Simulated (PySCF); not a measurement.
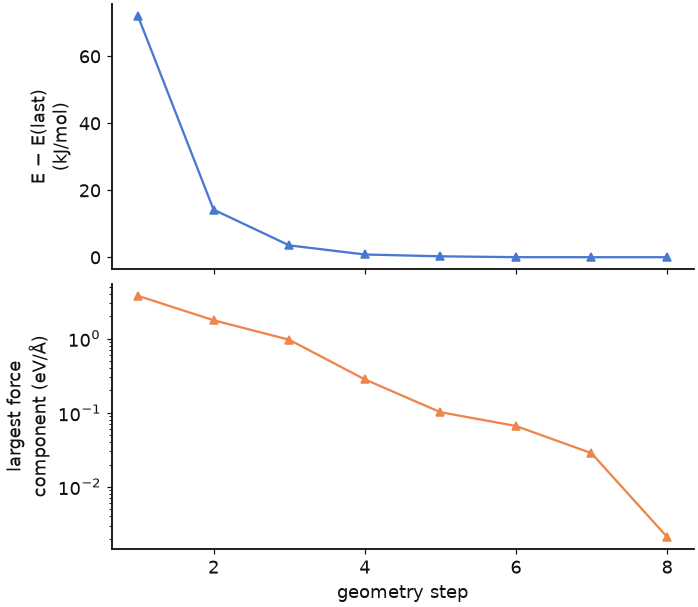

History of a geometry optimisation. The run: Ir3N molecule, by RKS-based B3LYP, N def2-SVP, Ir def2-SVP with ECP60; non-relativistic Hamiltonian with scalar-relativistic core potentials; density fitting in PySCF. The start has point group C2v, which is kept. A held symmetry can leave a saddle point.

The optimisation met its thresholds at geometry 8, counting the start as the first. The energy fell by about 72 kJ/mol from the first step to the last. The largest force component goes from about 3.8 eV/Å at the start to 2.1 × 10⁻³ eV/Å at the end.

The PySCF run behind this (4 atoms in its input) needed 23 s on 4 threads (processor not recorded).
